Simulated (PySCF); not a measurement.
## Single-point calculation of SrSe (charge +1)

The run: single-point calculation of SrSe, charge +1, multiplicity 2. Method and program: UHF/sbkjc, polarizability (PySCF 2.14.0).

Some settings of this run were made unusual or wrong on purpose.

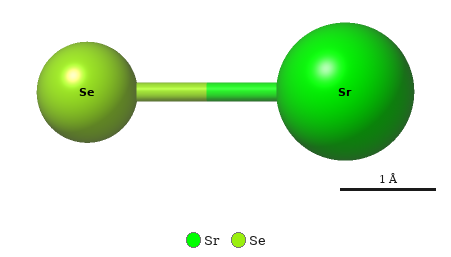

The input geometry (ball-and-stick view, seen on its broad side). Sticks mark near contacts.

## Outcome

- outcome: converged
- SCF energy: −9.506199 hartree
- ⟨S²⟩: 0.784
- hardware: 1 CPU thread, shared host
- wall time: 1.5 s

## What went wrong

Some settings of this run were drawn to be unusual or wrong. It converged; results that depend on the unusual settings are not reference values.

## Input file
```python
from pyscf import gto, scf
from pyscf.prop.polarizability import uhf as pol

mol = gto.M(
    atom='Sr 0 0 0; Se 0 0 2.72',
    basis='sbkjc',
    ecp={'Sr': 'sbkjc', 'Se': 'sbkjc'},
    charge=1,
    spin=1,
    verbose=4,
)
mf = scf.UHF(mol)
mf.init_guess = 'random'
mf.kernel()
print('polarizability (a.u.)')
print(pol.Polarizability(mf).polarizability().round(4))
mf.dip_moment()
print('orbital energies (hartree):', [e[max(0, n-3):n+3].round(4) for e, n in zip(mf.mo_energy, mol.nelec)])
```

Run as:
```bash
OMP_NUM_THREADS=1 python input.py
```

## Output
```
PySCF version 2.14.0

[INPUT] verbose = 4
[INPUT] num. atoms = 2
[INPUT] num. electrons = 7
[INPUT] charge = 1
[INPUT] spin (= nelec alpha-beta = 2S) = 1
[INPUT] symmetry False subgroup None
[INPUT] Mole.unit = angstrom
[INPUT] Symbol           X                Y                Z      unit          X                Y                Z       unit  Magmom
[INPUT]  1 Sr     0.000000000000   0.000000000000   0.000000000000 AA    0.000000000000   0.000000000000   0.000000000000 Bohr   0.0
[INPUT]  2 Se     0.000000000000   0.000000000000   2.720000000000 AA    0.000000000000   0.000000000000   5.140055058817 Bohr   0.0

nuclear repulsion = 2.33460534229412
number of shells = 8
number of NR pGTOs = 36
number of NR cGTOs = 16
basis = sbkjc
ecp = {'Sr': 'sbkjc', 'Se': 'sbkjc'}

******** <class 'pyscf.scf.uhf.UHF'> ********
method = UHF
initial guess = random
damping factor = 0
level_shift factor = 0
DIIS = <class 'pyscf.scf.diis.CDIIS'>
diis_start_cycle = 1
diis_space = 8
diis_damp = 0
SCF conv_tol = 1e-09
SCF conv_tol_grad = None
SCF max_cycles = 50
direct_scf = True
direct_scf_tol = 1e-13
number electrons alpha = 4  beta = 3
Set gradient conv threshold to 3.16228e-05
init E= -9.31138294836622
  alpha nocc = 4  HOMO = -0.195262454286787  LUMO = -0.10229179006084

WARN: beta  nocc = 3  HOMO -0.195262454286788 >= LUMO -0.195262454286787

WARN: HOMO -0.195262454286787 >= LUMO -0.195262454286787

cycle= 1 E= -9.48925185249001  delta_E= -0.178  |g|= 0.0855  |ddm|= 1.69
  alpha nocc = 4  HOMO = -0.497482096842271  LUMO = -0.166576715534366
  beta  nocc = 3  HOMO = -0.475050404739342  LUMO = -0.202447297298152
  HOMO = -0.475050404739  LUMO = -0.202447297298  gap/eV = 7.41791
cycle= 2 E= -9.50385618899024  delta_E= -0.0146  |g|= 0.0316  |ddm|= 0.241
  alpha nocc = 4  HOMO = -0.464697888507411  LUMO = -0.140141347412344
  beta  nocc = 3  HOMO = -0.439361323321623  LUMO = -0.201286124412306
  HOMO = -0.439361323322  LUMO = -0.201286124412  gap/eV = 6.47836
cycle= 3 E= -9.50541461391693  delta_E= -0.00156  |g|= 0.0102  |ddm|= 0.0747
  alpha nocc = 4  HOMO = -0.463226541823934  LUMO = -0.139992389735711
  beta  nocc = 3  HOMO = -0.435583928495557  LUMO = -0.20269835126231
  HOMO = -0.435583928496  LUMO = -0.202698351262  gap/eV = 6.33714
cycle= 4 E= -9.50590142229893  delta_E= -0.000487  |g|= 0.00486  |ddm|= 0.0462
  alpha nocc = 4  HOMO = -0.462344451753922  LUMO = -0.140120623260005
  beta  nocc = 3  HOMO = -0.432488165169401  LUMO = -0.203849759216485
  HOMO = -0.432488165169  LUMO = -0.203849759216  gap/eV = 6.22157
cycle= 5 E= -9.50607000696667  delta_E= -0.000169  |g|= 0.0026  |ddm|= 0.036
  alpha nocc = 4  HOMO = -0.463320103497463  LUMO = -0.140365572680161
  beta  nocc = 3  HOMO = -0.432029063348289  LUMO = -0.203689245761925
  HOMO = -0.432029063348  LUMO = -0.203689245762  gap/eV = 6.21344
cycle= 6 E= -9.50614362965657  delta_E= -7.36e-05  |g|= 0.00171  |ddm|= 0.026
  alpha nocc = 4  HOMO = -0.465848323346873  LUMO = -0.141022342613844
  beta  nocc = 3  HOMO = -0.433097664995739  LUMO = -0.203457136238766
  HOMO = -0.433097664996  LUMO = -0.203457136239  gap/eV = 6.24884
cycle= 7 E= -9.50619586185694  delta_E= -5.22e-05  |g|= 0.000434  |ddm|= 0.0379
  alpha nocc = 4  HOMO = -0.466418266671678  LUMO = -0.141184399466291
  beta  nocc = 3  HOMO = -0.433496906987557  LUMO = -0.203392256920876
  HOMO = -0.433496906988  LUMO = -0.203392256921  gap/eV = 6.26147
cycle= 8 E= -9.50619846323329  delta_E= -2.6e-06  |g|= 8.37e-05  |ddm|= 0.00914
  alpha nocc = 4  HOMO = -0.466393546298474  LUMO = -0.141190924005069
  beta  nocc = 3  HOMO = -0.433524199823117  LUMO = -0.203396434219613
  HOMO = -0.433524199823  LUMO = -0.20339643422  gap/eV = 6.26210
cycle= 9 E= -9.50619850913067  delta_E= -4.59e-08  |g|= 2.64e-05  |ddm|= 0.00109
  alpha nocc = 4  HOMO = -0.466407286048332  LUMO = -0.141198038639814
  beta  nocc = 3  HOMO = -0.43355823363396  LUMO = -0.203393718936945
  HOMO = -0.433558233634  LUMO = -0.203393718937  gap/eV = 6.26310
cycle= 10 E= -9.50619851073896  delta_E= -1.61e-09  |g|= 6.27e-06  |ddm|= 0.000114
  alpha nocc = 4  HOMO = -0.466402606114208  LUMO = -0.141197091504768
  beta  nocc = 3  HOMO = -0.433556705817487  LUMO = -0.203393395375716
  HOMO = -0.433556705817  LUMO = -0.203393395376  gap/eV = 6.26306
cycle= 11 E= -9.5061985108569  delta_E= -1.18e-10  |g|= 2.2e-06  |ddm|= 3.25e-05
  alpha nocc = 4  HOMO = -0.466402177888765  LUMO = -0.141197095847462
  beta  nocc = 3  HOMO = -0.433557013393445  LUMO = -0.20339359983256
  HOMO = -0.433557013393  LUMO = -0.203393599833  gap/eV = 6.26307
```

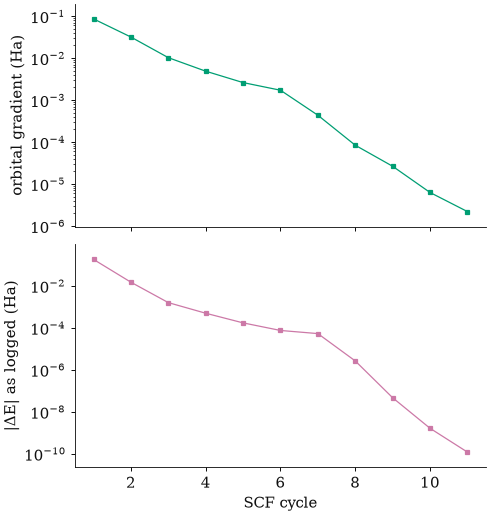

Convergence of the self-consistent field: orbital gradient and size of the energy change against the SCF cycle. The residual falls at every step.

```
Extra cycle  E= -9.50619851087033  delta_E= -1.34e-11  |g|= 1.12e-06  |ddm|= 6.66e-06
converged SCF energy = -9.50619851087033  <S^2> = 0.78378253  2S+1 = 2.0335019
polarizability (a.u.)
Isotropic polarizability 61.9457576055
Polarizability anisotropy 102.78223922
[[ 23.3886  -2.6255  -0.    ]
 [ -2.6255  32.1692   0.    ]
 [ -0.       0.     130.2795]]

WARN: System has nonzero charge 1; the dipole moment is origin-dependent.
Location of origin: [0. 0. 0.]

Dipole moment(X, Y, Z, Debye): -0.00000, -0.00000, -9.27879
orbital energies (hartree): [array([-0.5168, -0.4893, -0.4664, -0.2029, -0.1157, -0.1119]), array([-0.9097, -0.4346, -0.4336, -0.2034, -0.1412, -0.1139])]
```

Hardware used: one thread of Arm Neoverse N1. The machine was shared with other jobs.
